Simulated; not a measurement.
# CdAgSbS2 (element-swapped structure): how the settings move a single-point run

How sensitive is a single-point run of CdAgSbS2 (element-swapped structure) to its settings? A reference run comes first, then four runs with altered input.

Computed with an electronic-structure code (reference: DFT r2SCAN, plane waves, PAW, scalar-relativistic, no spin polarisation, unless a step's input says otherwise).

## (1) The structure to begin with

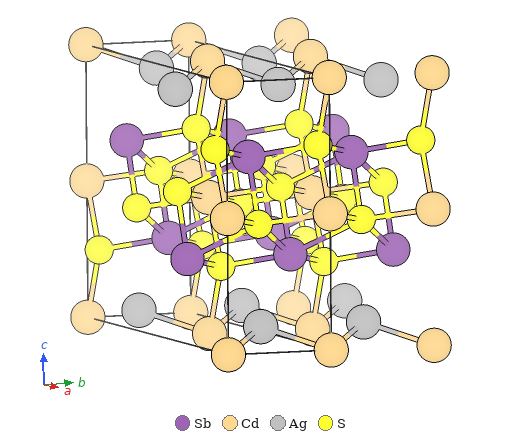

The starting structure, seen slightly off an axis (antimony purple, cadmium orange, silver light grey, sulfur yellow). 1×2×1 cells are drawn. Atoms on the faces are drawn again on the opposite ones. The cell drawn here is the conventional one.

Structure file:

```cif
data_structure
_symmetry_space_group_name_H-M 'C2/m'
_symmetry_Int_Tables_number 12
_cell_length_a 12.3768
_cell_length_b 3.7605
_cell_length_c 9.2420
_cell_angle_alpha 90.000
_cell_angle_beta 91.110
_cell_angle_gamma 90.000
_cell_volume 430.07
loop_
_atom_site_label
_atom_site_type_symbol
_atom_site_symmetry_multiplicity
_atom_site_Wyckoff_symbol
_atom_site_fract_x
_atom_site_fract_y
_atom_site_fract_z
_atom_site_occupancy
Sb1 Sb 4 i 0.28673 0.00000 0.68815 1
Cd1 Cd 2 a 0.00000 0.00000 0.00000 1
Cd2 Cd 2 c 0.00000 0.00000 0.50000 1
Ag1 Ag 4 i 0.36487 0.00000 0.07589 1
S1 S 4 i 0.35424 0.00000 0.45029 1
S2 S 4 i 0.41539 0.50000 0.74123 1
```

## (2) Baseline

input.yaml

```yaml
crystal:
  lattice:
    - [0.0, 3.760497, 0.0]
    - [6.188414, -1.880248, 0.0]
    - [0.179033, 0.0, -9.240232]
  atoms:
    - { symbol: Sb, position: [0.28673, 0.57346, 0.31185] }
    - { symbol: Sb, position: [0.71327, 0.42654, 0.68815] }
    - { symbol: Cd, position: [0.0, 0.0, 0.0] }
    - { symbol: Cd, position: [0.0, 0.0, 0.5] }
    - { symbol: Ag, position: [0.36487, 0.72974, 0.92411] }
    - { symbol: Ag, position: [0.63513, 0.27026, 0.07589] }
    - { symbol: S, position: [0.35424, 0.70848, 0.54971] }
    - { symbol: S, position: [0.64576, 0.29152, 0.45029] }
    - { symbol: S, position: [0.91539, 0.83078, 0.25877] }
    - { symbol: S, position: [0.08461, 0.16922, 0.74123] }
  symmetry: { tolerance: 0.0003 }
kpoints:
  mp_grid: { grid: [5, 5, 2], shift: [0, 0, 0] }
magnetization:
  spin_polarized: false
scf:
  occupations: { method: gaussian, width: 0.0192 }
hamiltonian:
  pseudopotentials: { kind: paw }
  xc: r2scan
basis:
  ecutwfc: 500
output:
  forces: true
  stress: true
  eigenvalues: true
```

On the command line:

```
> dft run input.yaml --threads 1 --pin off --max-ram 2560MiB --backend cpu --events-out ev --progress --plain --runs-dir out
```

Log, shortened:

```text
Warning: RAYON_NUM_THREADS=1 ignored (pool sized by the plan → 1); use --threads N
[...]
Pseudopotentials: kind: paw
Pseudopotential: Sb, paw, valence charge 15, recommended cutoff 500 eV (meta_gga), Sb.paw
Pseudopotential: Cd, paw, valence charge 20, recommended cutoff 500 eV (meta_gga), Cd.paw
Pseudopotential: Ag, paw, valence charge 19, recommended cutoff 500 eV (meta_gga), Ag.paw
Pseudopotential: S, paw, valence charge 6, recommended cutoff 500 eV (meta_gga), S.paw
Functional definition: r2SCAN
[...]
Crystal: 10 atoms, lattice volume = 215.034 Å³
Basis set: ecut = 500 eV, 5479 PW (Γ), exchange–correlation on 120×192×288 points (64 copies of the dense FFT grid, shifted against one another)
Bands: 80, of which v1, the nominal top of the filled ones, is band 66 counted from 1 (65 counted from 0)
Symmetry: 4 space group operations
Space group: C2/m (ITA 12), of the structure as read, at distance tolerance 1.8e-3 Å
k-points: 18 of 50
[...]
SCF iter   1: F=—  HF=-48365.259800 eV  |F-HF|=—  |Δ(HF+E_count)|=         —  Δρ=7.12e-3  dr2=1.96e-1  dr2_τ=5.98e-2  ethr=1.77e-3  ⟨swp⟩=6.2  Hψ=5690  notcnv=0  defer=46
[...]
SCF iter  11: F=-48365.348243 eV  HF=-48365.348243 eV  |F-HF|=1.09e-9  |Δ(HF+E_count)|=   5.15e-9  Δρ=2.28e-6  dr2=1.20e-8  dr2_τ=5.49e-10  ethr=7.58e-11  ⟨swp⟩=9.8  Hψ=5363  notcnv=0
[...]
SCF converged after 11 iterations
Free energy (F): -48365.348243 eV
[...]
E sigma→0 (E₀):  -48365.347890 eV
Entropy (-TS):   -0.000706 eV (-0.071 meV/atom)
Fermi energy:    11.402678 eV
[...]
--- Forces (eV/Å), atoms counted from 1 ---
  atom   1  Sb    -1.61883206    -0.00000006     1.60286460
  atom   2  Sb     1.61883206     0.00000006    -1.60286460
  atom   3  Cd     0.00000000     0.00000000     0.00000000
  atom   4  Cd     0.00000000    -0.00000000     0.00000000
  atom   5  Ag    -1.18797805    -0.00000005     0.30093855
  atom   6  Ag     1.18797805     0.00000005    -0.30093855
  atom   7  S      0.46745355     0.00000002    -1.87358206
  atom   8  S     -0.46745355    -0.00000002     1.87358206
[...]
--- Stress (GPa, compression-positive) ---
       10.575363       0.000000      -0.960835
        0.000000       9.270244      -0.000000
       -0.960834      -0.000000      13.683051
  P = ⅓ Tr σ = 11.1762 GPa (111.762 kbar)
--- Band table (eV; the first three rows and the last of 18) ---
[...]
```

Wall time 18 s (1 thread of an x86-64 CPU, shared host); peak memory 1.1 GiB.

## (3) Changed: hubbard.sites [{species: Ag, l: d, u_eff: 1.0}], hubbard.double_counting fll

input.yaml, as its differences from that of step 2:

```diff
@@ -26,2 +26,3 @@
   xc: r2scan
+  hubbard: { sites: [{ species: Ag, l: d, u_eff: 1.0 }], double_counting: fll }
 basis:
```

On the command line:

```
> dft run input.yaml --threads 1 --pin off --max-ram 2560MiB --backend cpu --events-out ev --progress --plain --runs-dir out
```

Log, shortened:

```text
Warning: RAYON_NUM_THREADS=1 ignored (pool sized by the plan → 1); use --threads N
Sb: projections on atomic orbitals take those of the free atom [Kr] 4d10 5s2 5p3, of charge +0.00 (hamiltonian.pseudopotentials.projection_atoms); the dataset's partial waves leave at most 3.6e-6 of an orbital's norm unspanned inside its sphere
Cd: projections on atomic orbitals take those of the free atom [Ar 3d10] 4s2 4p6 4d10 5s2, of charge +0.00 (hamiltonian.pseudopotentials.projection_atoms); the dataset's partial waves leave at most 1.3e-5 of an orbital's norm unspanned inside its sphere
Ag: projections on atomic orbitals take those of the free atom [Ar 3d10] 4s2 4p6 4d10 5s1, of charge +0.00 (hamiltonian.pseudopotentials.projection_atoms); the dataset's partial waves leave at most 1.2e-5 of an orbital's norm unspanned inside its sphere
[...]
SCF converged after 9 iterations
Free energy (F): -48365.270402 eV
[...]
E sigma→0 (E₀):  -48365.270022 eV
Entropy (-TS):   -0.000761 eV (-0.076 meV/atom)
Fermi energy:    11.388562 eV
[...]
--- Forces (eV/Å), atoms counted from 1 ---
  atom   1  Sb    -1.61695781    -0.00000006     1.59034738
  atom   2  Sb     1.61695781     0.00000006    -1.59034738
  atom   3  Cd     0.00000000    -0.00000000     0.00000000
  atom   4  Cd     0.00000000     0.00000000     0.00000000
  atom   5  Ag    -1.19449851    -0.00000005     0.30667328
  atom   6  Ag     1.19449851     0.00000005    -0.30667328
  atom   7  S      0.46760605     0.00000002    -1.87057285
  atom   8  S     -0.46760605    -0.00000002     1.87057285
[...]
--- Stress (GPa, compression-positive) ---
       10.647359       0.000000      -0.992119
        0.000000       9.335830      -0.000000
       -0.992118      -0.000000      13.725687
  P = ⅓ Tr σ = 11.2363 GPa (112.363 kbar)
--- Band table (eV; the first three rows and the last of 18) ---
[...]
Occupation matrices written to <dir>
```

Wall time 21 s (1 thread of an x86-64 CPU, shared host); peak memory 1.4 GiB.

Changing the Hubbard U moves the energy by +7.8 meV/atom. The U term adds an energy of its own, so the shift says nothing about which run is better. Cost: 9 SCF cycles against 11.

## (4) Changed: mp_grid.grid [4, 4, 2], dr2_threshold 1.0e-06, ecutwfc 400 eV

input.yaml, as its differences from that of step 2:

```diff
@@ -18,3 +18,3 @@
 kpoints:
-  mp_grid: { grid: [5, 5, 2], shift: [0, 0, 0] }
+  mp_grid: { grid: [4, 4, 2], shift: [0, 0, 0] }
 magnetization:
@@ -23,2 +23,3 @@
   occupations: { method: gaussian, width: 0.0192 }
+  convergence: { dr2_threshold: 1.0e-06 }
 hamiltonian:
@@ -27,3 +28,3 @@
 basis:
-  ecutwfc: 500
+  ecutwfc: "400 eV"
 output:
@@ -32 +33,5 @@
   eigenvalues: true
+  write_density: true
+  write_potential: true
+  elf: true
+  volumetric_format: npy
```

On the command line:

```
> dft run input.yaml --threads 1 --pin off --max-ram 2560MiB --backend cpu --events-out ev --progress --plain --runs-dir out
```

Log, shortened:

```text
Warning: basis.ecutwfc = 400 eV is below the records' recommended 500 eV, and the density's cutoff is lower with it unless basis.ecutrho_ratio is high enough to keep the records' density cutoff: compare with a run at a higher cutoff
Warning: scf.convergence.dr2_threshold = 1e-6 eV is looser than this run's default, which is 1e-7 eV or tighter. The error in the forces grows as the threshold's square root, so leave the key out unless less accurate forces are enough
Warning: output.stress: scf.convergence.dr2_threshold = 1e-6 eV is looser than the 1e-9 eV advised for a printed stress (1e-10 eV for each atom of the cell: 10). What an SCF threshold leaves in a stress goes as its square root, and in the free energy as the threshold itself, and one [...]
Warning: RAYON_NUM_THREADS=1 ignored (pool sized by the plan → 1); use --threads N
[...]
[... 5 set-up lines as earlier in the session ...]
[...]
[... 2 set-up lines as earlier in the session ...]
k-points: 14 of 32
[...]
SCF iter   1: F=—  HF=-48365.330967 eV  |F-HF|=—  |Δ(HF+E_count)|=         —  Δρ=6.82e-3  dr2=1.64e-1  dr2_τ=5.89e-2  ethr=1.77e-3  ⟨swp⟩=6.3  Hψ=4457  notcnv=0  defer=27
[...]
SCF iter   8: F=-48365.421528 eV  HF=-48365.421528 eV  |F-HF|=1.52e-7  |Δ(HF+E_count)|=   3.94e-7  Δρ=1.16e-5  dr2=4.21e-7  dr2_τ=1.81e-8  ethr=7.58e-10  ⟨swp⟩=16.8  Hψ=9304  notcnv=0
[...]
SCF converged after 8 iterations
Free energy (F): -48365.421528 eV
[...]
E sigma→0 (E₀):  -48365.421189 eV
Entropy (-TS):   -0.000679 eV (-0.068 meV/atom)
Fermi energy:    11.483157 eV
[...]
--- Forces (eV/Å), atoms counted from 1 ---
  atom   1  Sb    -1.56637874    -0.00000006     1.46734409
  atom   2  Sb     1.56637874     0.00000006    -1.46734409
  atom   3  Cd     0.00000000     0.00000000     0.00000000
  atom   4  Cd     0.00000000     0.00000000     0.00000000
  atom   5  Ag    -1.16734759    -0.00000005     0.23983953
  atom   6  Ag     1.16734759     0.00000005    -0.23983953
  atom   7  S      0.45494804     0.00000002    -1.88897777
  atom   8  S     -0.45494804    -0.00000002     1.88897777
[...]
--- Stress (GPa, compression-positive) ---
       10.515048       0.000000      -0.770469
        0.000000       9.509750      -0.000000
       -0.770468      -0.000000      13.989826
  P = ⅓ Tr σ = 11.3382 GPa (113.382 kbar)
--- Band table (eV; the first three rows and the last of 14) ---
[...]
```

Run time: 12 s. Hardware: 1 thread of an x86-64 CPU, shared host; peak memory 0.88 GiB.

Changing the k-point mesh, convergence setting and cutoff moves the energy by -7.3 meV/atom, and the largest force goes from 2.28 to 2.15 eV/Å. More than one kind of setting changed, and this run alone doesn't tell their shares apart. The log warns that the cutoff is under what these potentials recommend, so the shift holds truncation error. The variant is not converged in its settings.

## (5) Changing settings: xc revpbe

input.yaml, as its differences from that of step 2:

```diff
@@ -25,3 +25,3 @@
   pseudopotentials: { kind: paw }
-  xc: r2scan
+  xc: revpbe
 basis:
```

On the command line:

```
> dft run input.yaml --threads 1 --pin off --max-ram 2560MiB --backend cpu --events-out ev --progress --plain --runs-dir out
```

Log:

```text
Warning: RAYON_NUM_THREADS=1 ignored (pool sized by the plan → 1); use --threads N
Engine: dft, x86_64-unknown-linux-gnu
[... 1 set-up line as earlier in the session ...]
Pseudopotential: Sb, paw, valence charge 15, recommended cutoff 420 eV (normal), Sb.paw
Pseudopotential: Cd, paw, valence charge 20, recommended cutoff 420 eV (normal), Cd.paw
Pseudopotential: Ag, paw, valence charge 19, recommended cutoff 420 eV (normal), Ag.paw
Pseudopotential: S, paw, valence charge 6, recommended cutoff 420 eV (normal), S.paw
Functional definition: revPBE
  parameter kappa = 1.245
  parameter beta = 0.06672455060314922
  exchange = pbe_x(kappa = kappa, mu = beta*pi^2/3)
  correlation = pbe_c(beta = beta)
Crystal: 10 atoms, lattice volume = 215.034 Å³
Basis set: ecut = 500 eV, 5479 PW (Γ), exchange–correlation on 60×96×144 points (8 copies of the dense FFT grid, shifted against one another)
Bands: 80, of which v1, the nominal top of the filled ones, is band 66 counted from 1 (65 counted from 0)
[... 2 set-up lines as earlier in the session ...]
k-points: 18 of 50
Non-local potential: Sb, projectors of the file, l = 0: 2, l = 1: 2, l = 2: 2, l = 3: 2
Non-local potential: Cd, projectors of the file, l = 0: 3, l = 1: 2, l = 2: 2, l = 3: 1
Non-local potential: Ag, projectors of the file, l = 0: 3, l = 1: 2, l = 2: 2, l = 3: 1
Non-local potential: S, projectors of the file, l = 0: 2, l = 1: 2, l = 2: 2
PAW form: soft (Blöchl's): semilocal exchange-correlation on the pseudo side does not see the compensation charge
PAW frozen core: Sb, regenerated for the run's functional, and the local potential with it (the file was generated under x = pbe(κ = 0.804, μ = 0.2195149727645171), c = pbe(β = 0.06672455060314922))
PAW frozen core: Cd, regenerated for the run's functional, and the local potential with it (the file was generated under x = pbe(κ = 0.804, μ = 0.2195149727645171), c = pbe(β = 0.06672455060314922))
PAW frozen core: Ag, regenerated for the run's functional, and the local potential with it (the file was generated under x = pbe(κ = 0.804, μ = 0.2195149727645171), c = pbe(β = 0.06672455060314922))
PAW frozen core: S, regenerated for the run's functional, and the local potential with it (the file was generated under x = pbe(κ = 0.804, μ = 0.2195149727645171), c = pbe(β = 0.06672455060314922))
PAW one-centre angular grid: Sb, 590 points (default); XC on 64 Gauss nodes
PAW one-centre angular grid: Cd, 590 points (default); XC on 64 Gauss nodes
PAW one-centre angular grid: Ag, 590 points (default); XC on 64 Gauss nodes
PAW one-centre angular grid: S, 110 points (default); XC on 64 Gauss nodes
Initial density: superposition of atomic densities (neutral atoms: chi_scale 0, normalization atom), corrected by the library's trained network
Initial wavefunctions: pseudopotential atomic-orbital guess
Functional: x = revpbe(κ = 1.245, μ = 0.2195149727645171), c = pbe(β = 0.06672455060314922)
SCF iter   1: F=—  HF=-48311.366213 eV  |F-HF|=—  |Δ(HF+E_count)|=         —  Δρ=3.27e-3  dr2=5.11e-2  ethr=1.77e-3  ⟨swp⟩=6.2  Hψ=5685  notcnv=0  defer=41
preconditioner: auto → LDOS  [metal: Δε(μ)=0.017 eV  Ē_g=9.943 eV  σ=0.019 eV  W_gap=0.47  n_scr=62 (ndim 8)  ℏωp=22.6 eV  f_vac=0.013  D(μ)=5.04/eV (n_scr^D=30)  β→1.0]
SCF iter   2: F=—  HF=-48311.364616 eV  |F-HF|=—  |Δ(HF+E_count)|=   1.60e-3  Δρ=2.87e-3  dr2=1.68e-2  ethr=3.87e-5  ⟨swp⟩=3.0  Hψ=2811  notcnv=0  defer=121
SCF iter   3: F=—  HF=-48311.360765 eV  |F-HF|=—  |Δ(HF+E_count)|=   3.85e-3  Δρ=1.32e-3  dr2=4.99e-3  ethr=1.28e-5  ⟨swp⟩=2.3  Hψ=2609  notcnv=0  defer=49
automatic band count: iteration 3 solves 76 bands in place of 80: the levels show a gap, and the empty bands left out lie too high to hold charge; the band table lists the bands solved (type scf.n_extra_bands for more)
SCF iter   4: F=—  HF=-48311.359907 eV  |F-HF|=—  |Δ(HF+E_count)|=   8.58e-4  Δρ=3.67e-4  dr2=9.47e-4  ethr=3.78e-6  ⟨swp⟩=2.0  Hψ=1643  notcnv=0  defer=49
SCF iter   5: F=—  HF=-48311.359778 eV  |F-HF|=—  |Δ(HF+E_count)|=   1.29e-4  Δρ=1.97e-4  dr2=1.62e-4  ethr=7.17e-7  ⟨swp⟩=2.0  Hψ=2148  notcnv=0  defer=49
SCF iter   6: F=—  HF=-48311.359752 eV  |F-HF|=—  |Δ(HF+E_count)|=   2.60e-5  Δρ=5.58e-5  dr2=1.71e-5  ethr=1.23e-7  ⟨swp⟩=2.0  Hψ=1694  notcnv=0  defer=49
SCF iter   7: F=—  HF=-48311.360033 eV  |F-HF|=—  |Δ(HF+E_count)|=   2.81e-4  Δρ=2.81e-5  dr2=2.44e-6  ethr=1.30e-8  ⟨swp⟩=2.0  Hψ=1865  notcnv=0  defer=49
SCF iter   8: F=—  HF=-48311.360033 eV  |F-HF|=—  |Δ(HF+E_count)|=   1.04e-7  Δρ=1.08e-5  dr2=4.00e-7  ethr=1.85e-9  ⟨swp⟩=2.0  Hψ=2136  notcnv=0  defer=49
SCF iter   9: F=-48311.360033 eV  HF=-48311.360033 eV  |F-HF|=6.72e-8  |Δ(HF+E_count)|=   4.59e-9  Δρ=4.57e-6  dr2=9.88e-8  ethr=7.58e-11  ⟨swp⟩=9.6  Hψ=5386  notcnv=0
SCF 1 converged in 9 iterations: F = -48311.360033 eV  dr2 = 9.88e-8
SCF converged after 9 iterations
Free energy (F): -48311.360033 eV
Harris-Foulkes:  -48311.360033 eV  (|F-HF|=6.72e-8)
Internal energy: -48311.359301 eV  (E = F + TS)
E sigma→0 (E₀):  -48311.359667 eV
Entropy (-TS):   -0.000732 eV (-0.073 meV/atom)
Fermi energy:    11.413264 eV
--- Per-component energies (eV) ---
  E_band       = -1842.776696
  E_kinetic    = 2924.169160
  E_local      = -17458.075782  (includes V_loc(G=0)·N_el)
  E_nonlocal   = 1063.469982
  E_hartree    = 8001.020151
  E_xc         = -1396.299543
  E_vxc        = -1462.671128  (∫ρ·V_xc dr)
  E_paw        = -27568.646321  (= ΣΔE_a)
  E_vpaw       = -2911.704381  (= ΣTr[D̂ρ^β])
  E_aug_tail   = 0.000150  (compensation charges beyond the density's cutoff)
  E_ewald      = -13876.553338
  E_core_change = -0.443761  (= ΣΔE_core)
  E_smearing   = -0.000732  (= −TS)
  E_closure    = 0.000000  (closes the sum)
  Σ components = -48311.360033   (vs F -48311.360033, Δ=0.00e0)
--- Forces (eV/Å), atoms counted from 1 ---
  atom   1  Sb    -1.84312210    -0.00000007     1.71809389
  atom   2  Sb     1.84312210     0.00000007    -1.71809389
  atom   3  Cd     0.00000000     0.00000000     0.00000000
  atom   4  Cd     0.00000000    -0.00000000     0.00000000
  atom   5  Ag    -1.41189111    -0.00000006     0.37781117
  atom   6  Ag     1.41189111     0.00000006    -0.37781117
  atom   7  S      0.45624979     0.00000002    -2.03029926
  atom   8  S     -0.45624979    -0.00000002     2.03029926
  atom   9  S      0.72882066     0.00000003     0.53104069
  atom  10  S     -0.72882066    -0.00000003    -0.53104069
  max |Σ_I F_I| component: 0.00e0 eV/Å
--- Stress (GPa, compression-positive) ---
       13.816102       0.000000      -1.356706
        0.000000      12.871979      -0.000000
       -1.356707      -0.000000      16.458739
  P = ⅓ Tr σ = 14.3823 GPa (143.823 kbar)
--- Band table (eV; the first three rows and the last of 18) ---
  k-point 0: bands = ["-91.7315", "-91.4686", "-80.3860", "-80.3858", "-52.8163", "-52.8125", "-52.8063", "-52.5457", "-52.5418", "-52.5072", "-43.9237", "-43.9201", "-43.9119", "-43.9103", "-43.8074", "-43.8059", "-18.9093", "-18.9089", "-18.9056", "-18.9025", "-18.8485", "-18.8474", "-18.8121", "-18.8105", "-18.8082", "-18.8073", "-4.8267", "-3.7407", "-2.7701", "-2.1370", "1.4906", "1.6132", "1.9116", "1.9420", "2.0668", "2.1958", "2.2240", "2.2699", "2.3195", "2.5726", "2.6099", "2.7356", "4.6198", "5.5323", "5.8254", "6.6231", "6.7000", "6.7044", "6.7276", "6.7790", "7.2080", "7.2173", "7.3089", "7.3659", "7.3994", "7.4414", "7.4514", "7.6475", "7.7344", "8.1788", "8.4912", "8.5476", "8.7162", "9.3414", "10.5379", "10.9550", "11.6598", "11.6743", "12.3769", "12.4680", "13.1019", "14.2343", "14.4033", "14.8962", "16.2541", "16.5016"]
  k-point 1: bands = ["-91.7315", "-91.4686", "-80.3860", "-80.3858", "-52.8163", "-52.8125", "-52.8063", "-52.5457", "-52.5418", "-52.5072", "-43.9237", "-43.9201", "-43.9119", "-43.9103", "-43.8074", "-43.8059", "-18.9093", "-18.9089", "-18.9056", "-18.9025", "-18.8485", "-18.8474", "-18.8121", "-18.8105", "-18.8082", "-18.8073", "-4.8117", "-3.7944", "-2.7062", "-2.1526", "1.1976", "1.7551", "1.9422", "1.9851", "2.1372", "2.1960", "2.2723", "2.2848", "2.5048", "2.5214", "2.5991", "2.6062", "4.7949", "5.4250", "5.7800", "6.0226", "6.5425", "6.6725", "6.9659", "7.0071", "7.1020", "7.2052", "7.3091", "7.3805", "7.4079", "7.4180", "7.4631", "7.6324", "8.0698", "8.4378", "8.5373", "8.6608", "8.7286", "9.2514", "9.7797", "10.9573", "11.3838", "12.0033", "12.2810", "13.2753", "13.9503", "14.2204", "14.2653", "15.0407", "15.2504", "15.9712"]
  k-point 2: bands = ["-91.7315", "-91.4686", "-80.3860", "-80.3859", "-52.8163", "-52.8125", "-52.8063", "-52.5457", "-52.5418", "-52.5072", "-43.9235", "-43.9203", "-43.9118", "-43.9105", "-43.8075", "-43.8058", "-18.9093", "-18.9089", "-18.9056", "-18.9025", "-18.8485", "-18.8474", "-18.8121", "-18.8105", "-18.8082", "-18.8074", "-4.7588", "-3.8140", "-2.7326", "-2.2367", "1.2011", "1.7271", "1.9506", "1.9891", "2.1956", "2.2360", "2.2690", "2.2839", "2.3539", "2.5846", "2.6100", "2.7867", "4.7228", "5.1794", "6.1921", "6.3786", "6.4478", "6.7322", "6.7928", "6.9989", "7.1985", "7.2254", "7.3231", "7.3416", "7.4047", "7.4754", "7.4943", "7.5865", "7.6876", "7.7061", "8.5141", "8.8079", "8.9573", "9.5743", "10.1983", "10.4894", "11.5496", "12.0466", "12.4607", "13.0866", "13.1901", "14.0944", "14.3176", "14.8898", "16.0024", "16.2315"]
  k-point 17: bands = ["-91.7314", "-91.4685", "-80.3859", "-80.3858", "-52.8175", "-52.8124", "-52.8062", "-52.5459", "-52.5430", "-52.5071", "-43.9223", "-43.9210", "-43.9138", "-43.9130", "-43.8067", "-43.8063", "-18.9162", "-18.9157", "-18.8923", "-18.8918", "-18.8451", "-18.8448", "-18.8180", "-18.8176", "-18.8021", "-18.8020", "-3.6336", "-2.8932", "-2.6781", "-2.5166", "0.8293", "1.5138", "2.0392", "2.1657", "2.2144", "2.2272", "2.2630", "2.3234", "2.4366", "2.5076", "2.5311", "2.6503", "4.3898", "4.6045", "5.0579", "5.4883", "6.1126", "6.1723", "6.4400", "6.5901", "6.9656", "7.0504", "7.1822", "7.2572", "7.3525", "7.3751", "7.4074", "7.5074", "7.5372", "8.0665", "8.2947", "8.4302", "9.1607", "9.3988", "9.6031", "11.7052", "12.3190", "12.5559", "12.6482", "12.7871", "13.5090", "14.0688", "14.5082", "14.7819", "14.9509", "15.5909"]
```

It took 8.5 s on 1 thread of an x86-64 CPU, shared host; peak memory 0.76 GiB.

A change of functional puts the total energy on another scale; the pressure goes from 11.2 to 14.4 GPa and the largest force goes from 2.28 to 2.52 eV/Å. At this fixed cell a higher pressure means that this functional prefers a larger volume than the reference. Cost: 9 SCF cycles against 11, 8.5 s against 18 s.

[end of part 1 of 2]
